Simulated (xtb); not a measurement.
**Geometry relaxation, with input and output: C3H8Si2 (part 1 of 2)**

System: C3H8Si2, SMILES [SiH3][SiH2]C1C=C1.
Method: GFN-FF (xtb 6.7.1).

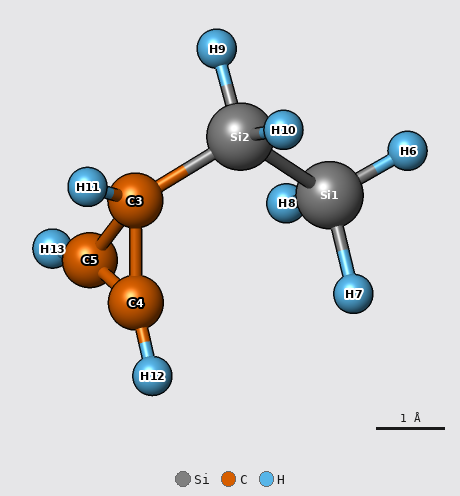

The input geometry (ball-and-stick view, seen at an oblique angle; atoms are numbered from 1 in the order of the input). Bond lengths as drawn: C–C 1.35 to 1.61 Å, C–H 1.03 to 1.13 Å, C–Si 1.83 Å, H–Si 1.35 to 1.53 Å and Si–Si 2.30 Å.

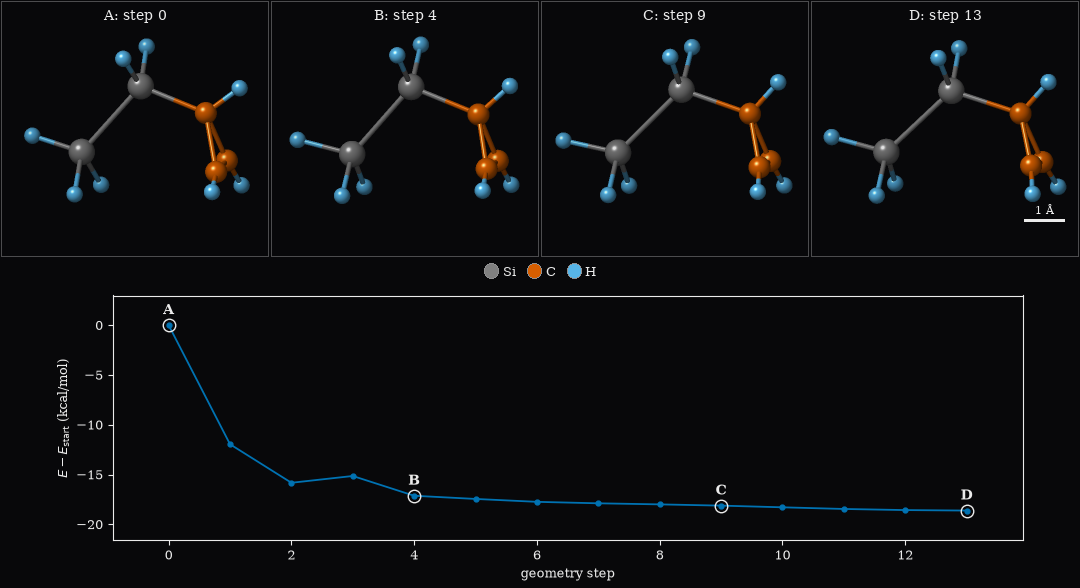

Frames of the relaxation (ball-and-stick view, seen at a tilt) above the curves, on which the letters mark them (steps are counted from 0).

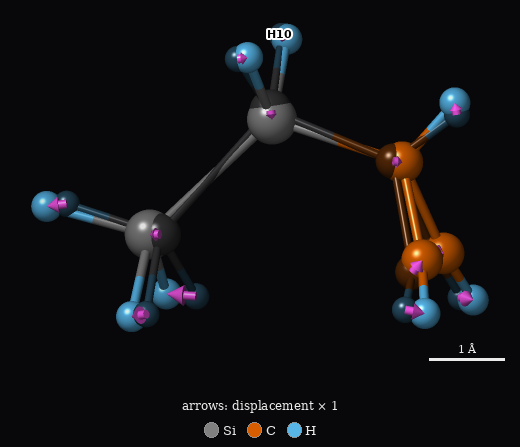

Start (faint) and end (solid) with the displacements as pink arrows, at true length (ball-and-stick view, seen at a tilt). The two geometries are laid on each other by the best rigid fit. After 13 geometry steps the energy has fallen by 18.6 kcal/mol. The atom that moves furthest after the best rigid fit is H7 (0.41 Å). By element the largest moves are H 0.41 Å, C 0.21 Å, Si 0.15 Å. Among the contacts that change: C3–C5 1.606 → 1.487 Å, Si1–H6 1.349 → 1.458 Å, Si1–H7 1.529 → 1.455 Å, Si2–H9 1.383 → 1.454 Å. Among the angles that change: C4–C5–H13 161.9° → 140.1°, C3–C5–H13 136.8° → 155.7°, C4–C3–H11 105.8° → 117.1°. (Atoms are counted from 1 in the order of the input.)

These pictures come from the run below.

Input (start.xyz)
```
13

Si    -1.60562000     1.21984000     0.31572000
Si     0.63898000     0.90562000     0.72308000
C      1.24541000    -0.65895000    -0.01489000
C      0.70467000    -1.12168000    -1.36126000
C      0.31940000    -1.92754000    -0.34810000
H     -2.14254000     2.33608000     0.85084000
H     -1.90368000     1.24390000    -1.18378000
H     -2.51479000     0.11373000     0.75266000
H      0.86585000     0.82693000     2.08538000
H      1.47774000     1.97454000     0.29410000
H      2.28837000    -0.93938000    -0.00461000
H      0.48287000    -1.12278000    -2.47088000
H     -0.12252000    -2.69098000     0.17728000
```

Run as:
```bash
xtb start.xyz --gff --chrg 0 --opt sloppy > run.log
```

Output
```
* xtb version 6.7.1
   ID    Z sym.   atoms
    1   14 Si     1, 2
    2    6 C      3-5
    3    1 H      6-13

           -------------------------------------------------
          |                Calculation Setup                |
           -------------------------------------------------

          program call               : xtb start.xyz --gff --chrg 0 --opt sloppy
          coordinate file            : start.xyz
          omp threads                :                     1

          ==================== Thresholds ====================
          CN  :   150.00000
          rep :   500.00000
          disp:  2500.00000
          HB1 :   250.00000
          HB2 :   450.00000

          Pauling EN used:
          Z : 1  EN :  2.20
          Z : 6  EN :  2.55
          Z :14  EN :  1.90
          electric field strengths (au): 0.000

           -------------------------------------------------
          |           Force Field Initialization            |
           -------------------------------------------------

          distances ...
          ----------------------------------------
          generating topology and atomic info file ...
          pair mat ...
          computing topology distances matrix with Floyd-Warshall algo ...
          making topology EEQ charges ...
          #fragments for EEQ constrain: 1
          ----------------------------------------
          generating topology and atomic info file ...
          pair mat ...
          computing topology distances matrix with Floyd-Warshall algo ...
          making topology EEQ charges ...
          #fragments for EEQ constrain: 1
          rings ...
          # BATM   82
          # H in HB   7

  atom   neighbors  erfCN metchar sp-hybrid imet pi  qest     coordinates
    1  Si      4    3.43   0.06         3    0    0   0.016   -3.034182    2.305164    0.596624
    2  Si      4    3.47   0.03         3    0    0   0.034    1.207497    1.711374    1.366423
    3  C       4    3.48   0.00         3    0    0  -0.032    2.353484   -1.245235   -0.028138
    4  C       3    2.78   0.00         2    0    1  -0.043    1.331633   -2.119668   -2.572409
    5  C       3    2.78   0.00         2    0    1  -0.043    0.603579   -3.642523   -0.657814
    6  H       1    0.98   0.00         0    0    0  -0.001   -4.048814    4.414551    1.607855
    7  H       1    0.93   0.02         0    0    0  -0.001   -3.597434    2.350630   -2.237020
    8  H       1    0.95   0.01         0    0    0  -0.001   -4.752264    0.214919    1.422321
    9  H       1    0.97   0.00         0    0    0  -0.002    1.636219    1.562671    3.940797
   10  H       1    0.97   0.01         0    0    0  -0.002    2.792524    3.731340    0.555768
   11  H       1    0.97   0.00         0    0    0   0.022    4.324393   -1.775171   -0.008712
   12  H       1    0.97   0.01         0    0    0   0.028    0.912492   -2.121747   -4.669286
   13  H       1    0.98   0.00         0    0    0   0.028   -0.231529   -5.085215    0.335011

          #atoms :   13
          #bonds :   13
          #angl  :   24
          #tors  :   33
          #nmol  :   1
          #optfrag :   1
           -------------------------------------------------
          |                   G F N - F F                   |
          |          A general generic force-field          |
          |                  Version 1.0.3                  |
           -------------------------------------------------
          Number of HB bonds (bound hydrogen)     126
          Number of HB bonds (unbound hydrogen)   84
          Number of XB bonds                      0

 E+G (total)                   0 d,  0 h,  0 min,  0.000 sec
 distance/D3 list               ...        0 min,  0.000 sec (  0.648%)
 non bonded repulsion           ...        0 min,  0.000 sec ( 12.404%)
 dCN                            ...        0 min,  0.000 sec (  3.672%)
 EEQ energy and q               ...        0 min,  0.000 sec ( 11.669%)
 D3                             ...        0 min,  0.000 sec ( 10.282%)
 EEQ gradient                   ...        0 min,  0.000 sec (  1.915%)
 bonds                          ...        0 min,  0.000 sec (  7.193%)
 bend and torsion               ...        0 min,  0.000 sec ( 15.889%)
 bonded ATM                     ...        0 min,  0.000 sec (  6.771%)
 HB/XB (incl list setup)        ...        0 min,  0.000 sec ( 26.543%)

         :::::::::::::::::::::::::::::::::::::::::::::::::::::
         ::                     SUMMARY                     ::
         :::::::::::::::::::::::::::::::::::::::::::::::::::::
         :: total energy              -1.828368925564 Eh    ::
         :: gradient norm              0.192273980573 Eh/a0 ::
         ::.................................................::
         :: bond energy               -1.978153325247 Eh    ::
         :: angle energy               0.079746842509 Eh    ::
         :: torsion energy             0.006836250043 Eh    ::
         :: repulsion energy           0.073932677494 Eh    ::
         :: electrostat energy        -0.002762993744 Eh    ::
         :: dispersion energy         -0.007479018516 Eh    ::
         :: HB energy                 -0.000000008161 Eh    ::
         :: XB energy                  0.000000000000 Eh    ::
         :: bonded atm energy         -0.000489349942 Eh    ::
         :: external energy            0.000000000000 Eh    ::
         :: add. restraining           0.000000000000 Eh    ::
         :: total charge              -0.000000000000 e     ::
         :::::::::::::::::::::::::::::::::::::::::::::::::::::

      -----------------------------------------------------------
     |                   =====================                   |
     |                        A N C O P T                        |
     |                   =====================                   |
     |               Approximate Normal Coordinate               |
     |                Rational Function Optimizer                |
      -----------------------------------------------------------
      -----------------------------------------------------------
     |                   =====================                   |
     |                        A N C O P T                        |
     |                   =====================                   |
     |               Approximate Normal Coordinate               |
     |                Rational Function Optimizer                |
      -----------------------------------------------------------

          ...................................................
          :                      SETUP                      :
          :.................................................:
          :   optimization level            sloppy          :
          :   max. optcycles                   200          :
          :   ANC micro-cycles                  20          :
          :   degrees of freedom                33          :
          :.................................................:
          :   RF solver                   davidson          :
          :   write xtbopt.log                true          :
          :   linear?                        false          :
          :   energy convergence         0.1000000E-03 Eh   :
          :   grad. convergence          0.6000000E-02 Eh/α :
          :   maxmium RF displ.          1.0000000          :
          :   Hlow (freq-cutoff)         0.1000000E-01      :
          :   Hmax (freq-cutoff)         5.0000000          :
          :   S6 in model hess.         20.0000000          :
          ...................................................

generating ANC from exact Hessian ...
Using GFN-FF Lindh-Hessian
 Shifting diagonal of input Hessian by    9.9654463835303735E-003
 Lowest  eigenvalues of input Hessian
    0.000000    0.000000    0.000000    0.000000    0.000000    0.000000
    0.010000    0.010400    0.010877    0.013220    0.017702    0.018473
    0.024438    0.037206    0.043388    0.054500    0.063384    0.072195
 Highest eigenvalues
    1.604579    1.699569    1.908417    2.173022    2.334321    5.612362

........................................................................
.............................. CYCLE    1 ..............................
........................................................................
     iter. time                 ...        0 min,  0.000 sec
 * total energy  :    -1.8283689 Eh     change        0.0000000E+00 Eh
   gradient norm :     0.1922740 Eh/α   predicted     0.0000000E+00 (   0.00%)
   displ. norm   :     0.2000167 α      lambda       -0.2659799E-01
   maximum displ.:     0.1043011 α      in ANC's #7, #26, #23, ...

........................................................................
.............................. CYCLE    2 ..............................
........................................................................
     iter. time                 ...        0 min,  0.000 sec
 * total energy  :    -1.8474235 Eh     change       -0.1905460E-01 Eh
   gradient norm :     0.0866627 Eh/α   predicted    -0.1383104E-01 ( -27.41%)
   displ. norm   :     0.2601795 α      lambda       -0.1097321E-01
   maximum displ.:     0.2044177 α      in ANC's #7, #26, #8, ...

........................................................................
.............................. CYCLE    3 ..............................
........................................................................
     iter. time                 ...        0 min,  0.000 sec
 * total energy  :    -1.8535915 Eh     change       -0.6167951E-02 Eh
   gradient norm :     0.0379254 Eh/α   predicted    -0.5858010E-02 (  -5.03%)
   displ. norm   :     0.2854358 α      lambda       -0.4057243E-02
   maximum displ.:     0.1968482 α      in ANC's #7, #8, #10, ...

........................................................................
.............................. CYCLE    4 ..............................
........................................................................
     iter. time                 ...        0 min,  0.000 sec
 * total energy  :    -1.8525044 Eh     change        0.1087051E-02 Eh
   gradient norm :     0.0636782 Eh/α   predicted    -0.2193903E-02 (-301.82%)
   displ. norm   :     0.1615665 α      lambda       -0.5155697E-02
   maximum displ.:     0.1001320 α      in ANC's #8, #7, #10, ...

........................................................................
.............................. CYCLE    5 ..............................
........................................................................
     iter. time                 ...        0 min,  0.000 sec
 * total energy  :    -1.8556684 Eh     change       -0.3163948E-02 Eh
   gradient norm :     0.0204207 Eh/α   predicted    -0.2645138E-02 ( -16.40%)
   displ. norm   :     0.1100249 α      lambda       -0.6896687E-03
   maximum displ.:     0.0689536 α      in ANC's #3, #7, #14, ...

........................................................................
.............................. CYCLE    6 ..............................
........................................................................
     iter. time                 ...        0 min,  0.000 sec
 * total energy  :    -1.8561783 Eh     change       -0.5099518E-03 Eh
   gradient norm :     0.0132311 Eh/α   predicted    -0.3490073E-03 ( -31.56%)
   displ. norm   :     0.1877473 α      lambda       -0.6698340E-03
   maximum displ.:     0.1292800 α      in ANC's #3, #7, #5, ...

........................................................................
.............................. CYCLE    7 ..............................
........................................................................
     iter. time                 ...        0 min,  0.000 sec
 * total energy  :    -1.8566404 Eh     change       -0.4621028E-03 Eh
   gradient norm :     0.0110985 Eh/α   predicted    -0.3467205E-03 ( -24.97%)
   displ. norm   :     0.1524152 α      lambda       -0.3354787E-03
   maximum displ.:     0.1165494 α      in ANC's #3, #5, #7, ...

........................................................................
.............................. CYCLE    8 ..............................
........................................................................
     iter. time                 ...        0 min,  0.000 sec
 * total energy  :    -1.8568769 Eh     change       -0.2364975E-03 Eh
   gradient norm :     0.0097020 Eh/α   predicted    -0.1716355E-03 ( -27.43%)
   displ. norm   :     0.1301469 α      lambda       -0.2280323E-03
   maximum displ.:     0.1063445 α      in ANC's #3, #5, #16, ...
```

Run time: the xtb run behind this (13 atoms in its input) needed 0.04 s on one thread of Intel Xeon at 2.7 GHz. The host was shared with other jobs, which can slow a run.
